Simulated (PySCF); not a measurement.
**C₂H₅ClOSi: core binding energies at several levels of theory**

Aim: compute the core binding energies of C₂H₅ClOSi (`C=C(Cl)O[SiH3]`) at several levels, and see how far they spread and what each costs.

The runs use PySCF 2.14.0, with density-fitted response routines of our own; the level of theory stands in each step. All values are computed, except where a source is named. Atoms are numbered from 0 throughout.

## (1) Starting geometry

10 atoms, charge 0, multiplicity 1; geometry from: GFN2-xTB. The atoms were then displaced at random by about 0.01 Å, so the start is not that level's minimum.

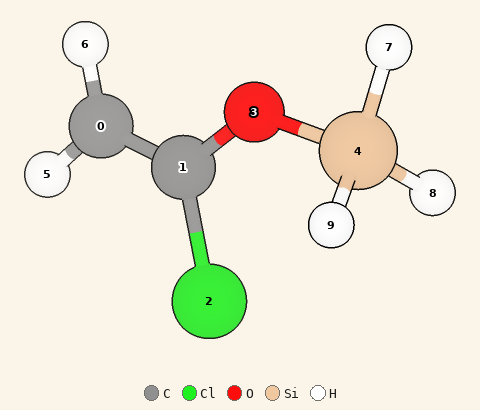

As it starts; carbon grey, chlorine green, oxygen red, silicon light orange, hydrogen white, atoms numbered; sticks join atoms by distance.

## (2) Relaxing the molecule at PBE0-D3(BJ)/def2-SVP

Job settings and geometry (Å):

```
{"job": {"xc": "PBE0", "basis": "def2-SVP", "d3": "d3bj", "grid": 1, "shake": 0.01, "kind": "geom"}, "charge": 0, "multiplicity": 1}
C     -1.680470     0.520370     1.120280
C     -0.831480     0.234520     0.170170
Cl    -1.319410     0.240850    -1.512330
O      0.466390    -0.083200     0.391090
Si     1.641840    -0.500700    -0.652520
H     -2.718630     0.807760     0.878920
H     -1.388880     0.538560     2.147230
H      2.695950    -0.694970     0.350270
H      1.907910     0.616460    -1.540260
H      1.277220    -1.700580    -1.373900
```

Command:

```sh
> OMP_NUM_THREADS=1 python probes_run.py task.json out
```

One launch serves the whole session: the jobs run in the order shown.

Standard output:

```text
step   0  E = -903.33239114  max force = 0.054236
step   1  E = -903.34001083  max force = 0.008461
step   2  E = -903.34028538  max force = 0.002379
step   3  E = -903.34030249  max force = 0.002854
step   4  E = -903.34037076  max force = 0.000645
step   5  E = -903.34037825  max force = 0.000624
step   6  E = -903.34038556  max force = 0.000420
optimisation converged
```

Wall time 28 s (1 thread of Arm Neoverse V1, shared host); peak memory 0.43 GiB.

Along the way:

```
step  energy from step 0 (eV)  largest force component (eV/Å)
   0                   0.0000                          2.7889
   1                  -0.2073                          0.4351
   2                  -0.2148                          0.1223
   3                  -0.2153                          0.1468
   4                  -0.2171                          0.0332
   5                  -0.2173                          0.0321
   6                  -0.2175                          0.0216
```

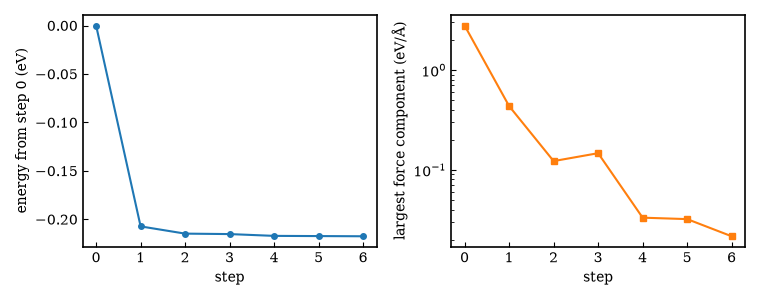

Energy and largest force along the relaxation.

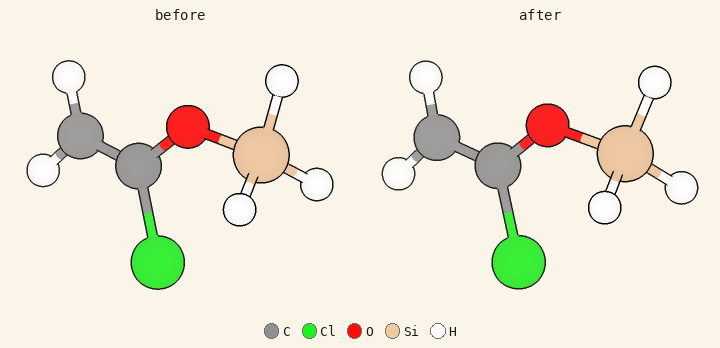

The geometry before (left) and after (right).

Distances of close pairs at the start and the end, largest changes first:

```
  bond  before (Å)  after (Å)  change (Å)
O3–Si4       1.626      1.694      +0.067
Si4–H9       1.447      1.489      +0.042
Si4–H8       1.452      1.489      +0.037
 C0–C1       1.306      1.333      +0.027
 C1–O3       1.354      1.329      -0.025
 C0–H6       1.068      1.090      +0.023
Si4–H7       1.468      1.485      +0.017
 C0–H5       1.104      1.088      -0.016
```

The end geometry stands in the next job.

```
                         at the end point                value
rotational constants (GHz, main isotopes)  4.948, 2.301, 1.601
                        dipole moment (D)                 0.75
```

## (3) Core-electron binding energies: SCAN, X2C

Job settings and geometry (Å):

```
{"job": {"kind": "xps"}, "charge": 0, "multiplicity": 1}
C     -1.761920     0.478415     1.141136
C     -0.855650     0.218063     0.199213
Cl    -1.302966     0.184331    -1.497067
O      0.429382    -0.025196     0.436714
Si     1.670317    -0.427033    -0.643450
H     -2.798645     0.676046     0.878269
H     -1.446414     0.492627     2.184876
H      2.846701    -0.608459     0.244989
H      1.912022     0.680553    -1.608661
H      1.355728    -1.692228    -1.362789
```

With the program's defaults for keys left out, this is: delta-SCF UKS SCAN, pcX-2 on the ionised atom, pcseg-1 elsewhere, spin-free X2C.

Standard output:

```text
ground state, core basis on atom 0 (C), 134 functions
  cycle   1  E = -905.87328066  |g| = 6.41e-01
  cycle   2  E = -905.70628509  |g| = 1.09e+00
  cycle   3  E = -905.95303222  |g| = 1.10e-01
  cycle   4  E = -905.95607188  |g| = 2.82e-02
  cycle   5  E = -905.95629333  |g| = 6.43e-03
  cycle   6  E = -905.95629547  |g| = 6.40e-03
  cycle   7  E = -905.95630711  |g| = 1.56e-03
  cycle   8  E = -905.95630663  |g| = 7.04e-04
  cycle   9  E = -905.95630604  |g| = 8.14e-05
  E(ground) = -905.99755274 Eh
hole in C 1s of atom 0
  cycle   1  E = -894.71363825  |g| = 1.51e+00
  cycle   2  E = -893.90392051  |g| = 1.87e+00
  cycle   3  E = -895.19085505  |g| = 4.73e-01
  cycle   4  E = -895.23703869  |g| = 3.78e-01
  cycle   5  E = -895.29194868  |g| = 8.84e-02
  cycle   6  E = -895.29465119  |g| = 4.07e-02
  cycle   7  E = -895.29548716  |g| = 1.40e-02
  cycle   8  E = -895.29558865  |g| = 4.49e-03
  cycle   9  E = -895.29560483  |g| = 1.41e-03
  cycle  10  E = -895.29560889  |g| = 6.59e-04
  cycle  11  E = -895.29560906  |g| = 1.96e-04
  E(ion) = -895.33610327 Eh   <S^2> = 0.7767   hole on atom = 1.000   binding energy = 290.113 eV
ground state, core basis on atom 1 (C), 134 functions
  cycle   1  E = -905.96090442  |g| = 6.09e-02
  cycle   2  E = -905.96056857  |g| = 4.17e-02
  cycle   3  E = -905.96056118  |g| = 4.31e-02
  cycle   4  E = -905.96104773  |g| = 1.03e-02
  cycle   5  E = -905.96107318  |g| = 1.39e-03
  cycle   6  E = -905.96107588  |g| = 1.70e-04
  E(ground) = -906.00215490 Eh
hole in C 1s of atom 1
  cycle   1  E = -894.58999138  |g| = 1.52e+00
  cycle   2  E = -892.19432446  |g| = 2.64e+00
  cycle   3  E = -895.04653951  |g| = 4.84e-01
  cycle   4  E = -895.07550609  |g| = 4.15e-01
  cycle   5  E = -895.14779015  |g| = 2.01e-01
  cycle   6  E = -895.16801727  |g| = 4.37e-02
  cycle   7  E = -895.16900313  |g| = 2.40e-02
  cycle   8  E = -895.16956951  |g| = 1.07e-02
  cycle   9  E = -895.16983641  |g| = 7.35e-03
  cycle  10  E = -895.17001419  |g| = 4.01e-03
  cycle  11  E = -895.17004568  |g| = 1.76e-03
  cycle  12  E = -895.17005050  |g| = 6.14e-04
  cycle  13  E = -895.17005104  |g| = 1.85e-04
  E(ion) = -895.20700354 Eh   <S^2> = 0.8759   hole on atom = 1.000   binding energy = 293.751 eV
ground state, core basis on atom 2 (Cl), 145 functions
  cycle   1  E = -906.14033975  |g| = 4.86e-01
  cycle   2  E = -906.14030442  |g| = 5.64e-02
  cycle   3  E = -906.13938651  |g| = 7.31e-02
  cycle   4  E = -906.14054953  |g| = 2.38e-02
  cycle   5  E = -906.14069875  |g| = 7.08e-03
  cycle   6  E = -906.14070702  |g| = 1.38e-03
  cycle   7  E = -906.14070850  |g| = 2.15e-04
  E(ground) = -906.16721169 Eh
hole in Cl 1s of atom 2
  cycle   1  E = -800.92246948  |g| = 5.47e+00
  cycle   2  E = -800.62005791  |g| = 2.44e+00
  cycle   3  E = -800.94566362  |g| = 1.52e+00
  cycle   4  E = -802.09922699  |g| = 3.70e-01
  cycle   5  E = -802.13891473  |g| = 2.34e-01
  cycle   6  E = -802.16116916  |g| = 9.79e-02
  cycle   7  E = -802.16504718  |g| = 4.32e-02
  cycle   8  E = -802.16587654  |g| = 9.45e-03
  cycle   9  E = -802.16591697  |g| = 3.45e-03
  cycle  10  E = -802.16592321  |g| = 8.16e-04
  cycle  11  E = -802.16592376  |g| = 4.02e-04
  E(ion) = -802.20057811 Eh   <S^2> = 0.7527   hole on atom = 1.000   binding energy = 2829.076 eV
hole in Cl 2p of atom 2
  cycle   1  E = -898.05776713  |g| = 1.70e+00
  cycle   2  E = -897.48664274  |g| = 1.60e+00
  cycle   3  E = -898.26526519  |g| = 6.96e-01
  cycle   4  E = -898.49147547  |g| = 2.47e-01
  cycle   5  E = -898.51441238  |g| = 1.24e-01
  cycle   6  E = -898.51909243  |g| = 8.52e-02
  cycle   7  E = -898.52241594  |g| = 8.35e-03
  cycle   8  E = -898.52244125  |g| = 4.59e-03
  cycle   9  E = -898.52245126  |g| = 1.11e-03
  cycle  10  E = -898.52245251  |g| = 3.96e-04
  E(ion) = -898.55734538 Eh   <S^2> = 0.7520   hole on atom = 1.001   binding energy = 207.075 eV
  2p3/2 = 206.477 eV   2p1/2 = 208.131 eV
ground state, core basis on atom 3 (O), 134 functions
  cycle   1  E = -905.98726214  |g| = 1.03e-01
  cycle   2  E = -905.98551082  |g| = 1.08e-01
  cycle   3  E = -905.98689414  |g| = 6.61e-02
  cycle   4  E = -905.98772921  |g| = 1.55e-02
  cycle   5  E = -905.98779699  |g| = 2.79e-03
  cycle   6  E = -905.98780058  |g| = 4.08e-04
  E(ground) = -906.02658175 Eh
hole in O 1s of atom 3
  cycle   1  E = -885.34035292  |g| = 2.23e+00
  cycle   2  E = -884.46249964  |g| = 2.41e+00
  cycle   3  E = -885.92615086  |g| = 7.04e-01
  cycle   4  E = -885.99623066  |g| = 5.86e-01
  cycle   5  E = -886.17200552  |g| = 8.53e-02
  cycle   6  E = -886.17472878  |g| = 3.89e-02
  cycle   7  E = -886.17566024  |g| = 1.26e-02
  cycle   8  E = -886.17574684  |g| = 4.41e-03
  cycle   9  E = -886.17576254  |g| = 1.35e-03
  cycle  10  E = -886.17576802  |g| = 1.08e-03
  cycle  11  E = -886.17577620  |g| = 8.66e-04
  cycle  12  E = -886.17578531  |g| = 5.76e-04
  cycle  13  E = -886.17579019  |g| = 2.07e-04
  E(ion) = -886.21461307 Eh   <S^2> = 0.7668   hole on atom = 1.000   binding energy = 539.111 eV
ground state, core basis on atom 4 (Si), 145 functions
  cycle   1  E = -906.05218680  |g| = 3.00e-01
  cycle   2  E = -906.04873325  |g| = 1.65e-01
  cycle   3  E = -906.04573633  |g| = 1.97e-01
  cycle   4  E = -906.05336338  |g| = 3.21e-02
  cycle   5  E = -906.05361062  |g| = 1.03e-02
  cycle   6  E = -906.05363584  |g| = 1.03e-03
  cycle   7  E = -906.05363731  |g| = 2.72e-04
  E(ground) = -906.05344625 Eh
hole in Si 1s of atom 4
  cycle   1  E = -837.08664491  |g| = 4.35e+00
  cycle   2  E = -835.99783384  |g| = 2.43e+00
  cycle   3  E = -833.54021371  |g| = 2.60e+00
  cycle   4  E = -837.97263606  |g| = 5.52e-01
  cycle   5  E = -838.05524060  |g| = 4.40e-01
  cycle   6  E = -838.12878364  |g| = 1.11e-01
  cycle   7  E = -838.13484676  |g| = 4.79e-02
  cycle   8  E = -838.13578601  |g| = 2.91e-02
  cycle   9  E = -838.13615824  |g| = 1.07e-02
  cycle  10  E = -838.13621134  |g| = 3.35e-03
  cycle  11  E = -838.13622034  |g| = 5.17e-04
  cycle  12  E = -838.13622086  |g| = 1.08e-04
  E(ion) = -838.14320604 Eh   <S^2> = 0.7523   hole on atom = 1.000   binding energy = 1847.932 eV
hole in Si 2p of atom 4
  cycle   1  E = -901.74651132  |g| = 1.23e+00
  cycle   2  E = -900.44712919  |g| = 1.53e+00
  cycle   3  E = -901.69331037  |g| = 7.95e-01
  cycle   4  E = -902.02507947  |g| = 2.53e-01
  cycle   5  E = -902.04062252  |g| = 2.28e-01
  cycle   6  E = -902.06105216  |g| = 6.95e-02
  cycle   7  E = -902.06345791  |g| = 1.89e-02
  cycle   8  E = -902.06362378  |g| = 7.01e-03
  cycle   9  E = -902.06364104  |g| = 3.27e-03
  cycle  10  E = -902.06364718  |g| = 3.70e-04
  E(ion) = -902.07360831 Eh   <S^2> = 0.7514   hole on atom = 1.003   binding energy = 108.297 eV
  2p3/2 = 108.035 eV   2p1/2 = 108.661 eV
```

Wall time 36 s (1 thread of Arm Neoverse V1, shared host); peak memory 0.45 GiB.

The holes in one table. −ε is the ground-state orbital energy:

```
       hole  stands for                                    environment  ΔSCF (eV; 2p as the shell's mean)  −ε (eV)   ⟨S²⟩
  C1s on C0          C0  β carbon of an enol-ether or enamine type C=C                             290.11    273.6  0.777
  C1s on C1          C1                   alkene carbon bearing oxygen                  293.75 (doubtful)    277.1  0.876
Cl1s on Cl2         Cl2                           chlorine bonded to C                            2829.08   2764.1  0.753
Cl2p on Cl2         Cl2                           chlorine bonded to C                             207.03    193.9  0.752
  O1s on O3          O3                         oxygen bonded to C, Si                             539.11    517.8  0.767
Si1s on Si4         Si4                       silicon bonded to O, 3 H                            1847.93   1794.5  0.752
Si2p on Si4         Si4                       silicon bonded to O, 3 H                             108.24     97.2  0.751
```

Doubtful: the ion did not converge, its hole moved, or its ⟨S²⟩ is well above 0.75.

With the spin-orbit splitting: Cl2 2p3/2 206.48, 2p1/2 208.13 eV; Si4 2p3/2 108.03, 2p1/2 108.66 eV. The table gives each 2p level as the mean over the whole 2p shell (two parts 2p3/2, one part 2p1/2), which differs a little from the single hole in the log.

## (4) X-ray photoelectron lines: B3LYP, X2C

Settings changed since step 3:

```diff
@@ -1,2 +1,2 @@
-{"job": {"kind": "xps"}, "charge": 0, "multiplicity": 1}
+{"job": {"kind": "xps", "xc": "B3LYP"}, "charge": 0, "multiplicity": 1}
 C     -1.761920     0.478415     1.141136
```

Level: delta-SCF UKS B3LYP, pcX-2 on the ionised atom, pcseg-1 elsewhere, spin-free X2C.

Standard output:

```text
ground state, core basis on atom 0 (C), 134 functions
  cycle   1  E = -905.93270981  |g| = 6.77e-01
  cycle   2  E = -905.79229706  |g| = 1.08e+00
  cycle   3  E = -906.02348433  |g| = 7.75e-02
  cycle   4  E = -906.02496434  |g| = 2.37e-02
  cycle   5  E = -906.02510911  |g| = 6.69e-03
  cycle   6  E = -906.02511778  |g| = 3.34e-03
  cycle   7  E = -906.02511994  |g| = 6.46e-04
  cycle   8  E = -906.02512079  |g| = 2.15e-04
  E(ground) = -906.02468878 Eh
hole in C 1s of atom 0
  cycle   1  E = -894.78476655  |g| = 1.51e+00
  cycle   2  E = -894.15123826  |g| = 1.80e+00
  cycle   3  E = -895.29725887  |g| = 3.74e-01
  cycle   4  E = -895.32578198  |g| = 2.93e-01
  cycle   5  E = -895.35783291  |g| = 5.53e-02
  cycle   6  E = -895.35908439  |g| = 1.76e-02
  cycle   7  E = -895.35924303  |g| = 6.71e-03
  cycle   8  E = -895.35926788  |g| = 1.86e-03
  cycle   9  E = -895.35927307  |g| = 6.01e-04
  cycle  10  E = -895.35927452  |g| = 2.54e-04
  E(ion) = -895.35877641 Eh   <S^2> = 0.7645   hole on atom = 1.000   binding energy = 290.234 eV
ground state, core basis on atom 1 (C), 134 functions
  cycle   1  E = -906.02889512  |g| = 4.90e-02
  cycle   2  E = -906.02852274  |g| = 4.88e-02
  cycle   3  E = -906.02897475  |g| = 2.13e-02
  cycle   4  E = -906.02907601  |g| = 6.97e-03
  cycle   5  E = -906.02908446  |g| = 5.81e-04
  cycle   6  E = -906.02908392  |g| = 1.90e-04
  E(ground) = -906.02861313 Eh
hole in C 1s of atom 1
  cycle   1  E = -894.66333141  |g| = 1.52e+00
  cycle   2  E = -893.36441854  |g| = 2.27e+00
  cycle   3  E = -895.14995581  |g| = 4.28e-01
  cycle   4  E = -895.18988620  |g| = 3.04e-01
  cycle   5  E = -895.22946661  |g| = 9.96e-02
  cycle   6  E = -895.23350959  |g| = 1.32e-02
  cycle   7  E = -895.23363730  |g| = 5.94e-03
  cycle   8  E = -895.23369567  |g| = 3.74e-03
  cycle   9  E = -895.23373838  |g| = 2.18e-03
  cycle  10  E = -895.23376418  |g| = 8.95e-04
  cycle  11  E = -895.23376837  |g| = 3.16e-04
  E(ion) = -895.23329446 Eh   <S^2> = 0.7894   hole on atom = 1.000   binding energy = 293.756 eV
ground state, core basis on atom 2 (Cl), 145 functions
  cycle   1  E = -906.20956517  |g| = 2.64e-01
  cycle   2  E = -906.20970597  |g| = 4.45e-02
  cycle   3  E = -906.20970989  |g| = 2.98e-02
  cycle   4  E = -906.20984272  |g| = 9.06e-03
  cycle   5  E = -906.20986125  |g| = 2.19e-03
  cycle   6  E = -906.20986316  |g| = 6.40e-04
  cycle   7  E = -906.20986350  |g| = 4.46e-05
  E(ground) = -906.20924856 Eh
hole in Cl 1s of atom 2
  cycle   1  E = -801.08342408  |g| = 5.52e+00
  cycle   2  E = -801.38850797  |g| = 2.25e+00
  cycle   3  E = -801.86052507  |g| = 1.02e+00
  cycle   4  E = -802.25149873  |g| = 4.20e-01
  cycle   5  E = -802.32292362  |g| = 1.41e-01
  cycle   6  E = -802.33033342  |g| = 3.30e-02
  cycle   7  E = -802.33079328  |g| = 1.36e-02
  cycle   8  E = -802.33085734  |g| = 6.73e-03
  cycle   9  E = -802.33087912  |g| = 3.27e-04
  cycle  10  E = -802.33087856  |g| = 1.28e-04
  E(ion) = -802.33018799 Eh   <S^2> = 0.7513   hole on atom = 1.000   binding energy = 2826.693 eV
hole in Cl 2p of atom 2
  cycle   1  E = -898.14863625  |g| = 1.66e+00
  cycle   2  E = -898.03366415  |g| = 1.35e+00
  cycle   3  E = -898.50905606  |g| = 4.65e-01
  cycle   4  E = -898.59972584  |g| = 1.62e-01
  cycle   5  E = -898.60996305  |g| = 4.90e-02
  cycle   6  E = -898.61082481  |g| = 2.51e-02
  cycle   7  E = -898.61109887  |g| = 5.08e-03
  cycle   8  E = -898.61111139  |g| = 1.26e-03
  cycle   9  E = -898.61111144  |g| = 2.24e-04
  E(ion) = -898.61043328 Eh   <S^2> = 0.7528   hole on atom = 1.001   binding energy = 206.774 eV
  2p3/2 = 206.071 eV   2p1/2 = 207.727 eV
ground state, core basis on atom 3 (O), 134 functions
  cycle   1  E = -906.05467018  |g| = 6.95e-02
  cycle   2  E = -906.05434948  |g| = 5.32e-02
  cycle   3  E = -906.05456851  |g| = 3.98e-02
  cycle   4  E = -906.05485134  |g| = 5.44e-03
  cycle   5  E = -906.05486005  |g| = 1.53e-03
  cycle   6  E = -906.05485949  |g| = 1.11e-04
  E(ground) = -906.05468052 Eh
hole in O 1s of atom 3
  cycle   1  E = -885.42409586  |g| = 2.24e+00
  cycle   2  E = -884.78975869  |g| = 2.32e+00
  cycle   3  E = -886.12387618  |g| = 5.31e-01
  cycle   4  E = -886.15538263  |g| = 4.44e-01
  cycle   5  E = -886.25242478  |g| = 4.98e-02
  cycle   6  E = -886.25334363  |g| = 1.51e-02
  cycle   7  E = -886.25348006  |g| = 4.40e-03
  cycle   8  E = -886.25348987  |g| = 1.33e-03
  cycle   9  E = -886.25349110  |g| = 2.35e-04
  E(ion) = -886.25354088 Eh   <S^2> = 0.7568   hole on atom = 1.000   binding energy = 538.816 eV
ground state, core basis on atom 4 (Si), 145 functions
  cycle   1  E = -906.09498645  |g| = 1.75e-01
  cycle   2  E = -906.09410806  |g| = 9.98e-02
  cycle   3  E = -906.09427606  |g| = 8.76e-02
  cycle   4  E = -906.09569951  |g| = 1.52e-02
  cycle   5  E = -906.09574482  |g| = 4.96e-03
  cycle   6  E = -906.09575090  |g| = 4.35e-04
  E(ground) = -906.09526349 Eh
hole in Si 1s of atom 4
  cycle   1  E = -837.16742377  |g| = 4.39e+00
  cycle   2  E = -836.23900886  |g| = 2.36e+00
  cycle   3  E = -836.29366771  |g| = 1.86e+00
  cycle   4  E = -838.09419725  |g| = 5.62e-01
  cycle   5  E = -838.17211919  |g| = 4.02e-01
  cycle   6  E = -838.22942106  |g| = 9.93e-02
  cycle   7  E = -838.23411555  |g| = 2.88e-02
  cycle   8  E = -838.23448720  |g| = 1.24e-02
  cycle   9  E = -838.23455608  |g| = 3.42e-03
  cycle  10  E = -838.23456313  |g| = 6.01e-04
  cycle  11  E = -838.23456508  |g| = 1.40e-04
  E(ion) = -838.23405585 Eh   <S^2> = 0.7518   hole on atom = 1.000   binding energy = 1846.598 eV
hole in Si 2p of atom 4
  cycle   1  E = -901.79763197  |g| = 1.22e+00
  cycle   2  E = -900.62555777  |g| = 1.47e+00
  cycle   3  E = -901.82030083  |g| = 7.13e-01
  cycle   4  E = -902.08769026  |g| = 2.10e-01
  cycle   5  E = -902.10317925  |g| = 1.79e-01
  cycle   6  E = -902.11589237  |g| = 5.17e-02
  cycle   7  E = -902.11717383  |g| = 1.38e-02
  cycle   8  E = -902.11726456  |g| = 4.76e-03
  cycle   9  E = -902.11727451  |g| = 1.73e-03
  cycle  10  E = -902.11727493  |g| = 3.36e-04
  E(ion) = -902.11678643 Eh   <S^2> = 0.7518   hole on atom = 1.002   binding energy = 108.260 eV
  2p3/2 = 107.998 eV   2p1/2 = 108.620 eV
```

Run time: 45 s. Hardware: 1 thread of Arm Neoverse V1, shared host; peak memory 0.52 GiB.

The holes in one table. −ε is the ground-state orbital energy:

```
       hole  stands for                                    environment  ΔSCF (eV; 2p as the shell's mean)  −ε (eV)   ⟨S²⟩
  C1s on C0          C0  β carbon of an enol-ether or enamine type C=C                             290.23    276.9  0.765
  C1s on C1          C1                   alkene carbon bearing oxygen                             293.76    280.4  0.789
Cl1s on Cl2         Cl2                           chlorine bonded to C                            2826.69   2772.5  0.751
Cl2p on Cl2         Cl2                           chlorine bonded to C                             206.62    196.7  0.753
  O1s on O3          O3                         oxygen bonded to C, Si                             538.82    522.0  0.757
Si1s on Si4         Si4                       silicon bonded to O, 3 H                            1846.60   1804.0  0.752
Si2p on Si4         Si4                       silicon bonded to O, 3 H                             108.20     99.8  0.752
```

With the spin-orbit splitting: Cl2 2p3/2 206.07, 2p1/2 207.73 eV; Si4 2p3/2 108.00, 2p1/2 108.62 eV. The table gives each 2p level as the mean over the whole 2p shell (two parts 2p3/2, one part 2p1/2), which differs a little from the single hole in the log.

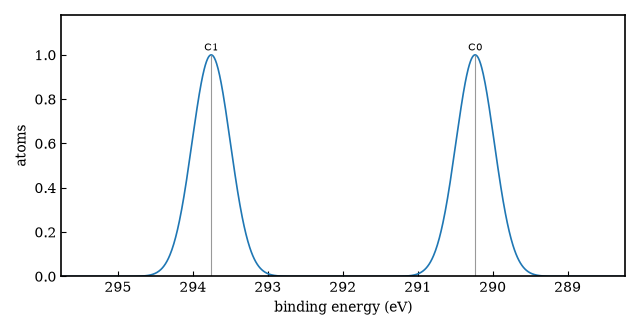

The C1s photoelectron lines, weighted by the number of atoms. Lines are broadened to a width of 0.60 eV (Gaussian).

(Part 1 of 4 ends here.)
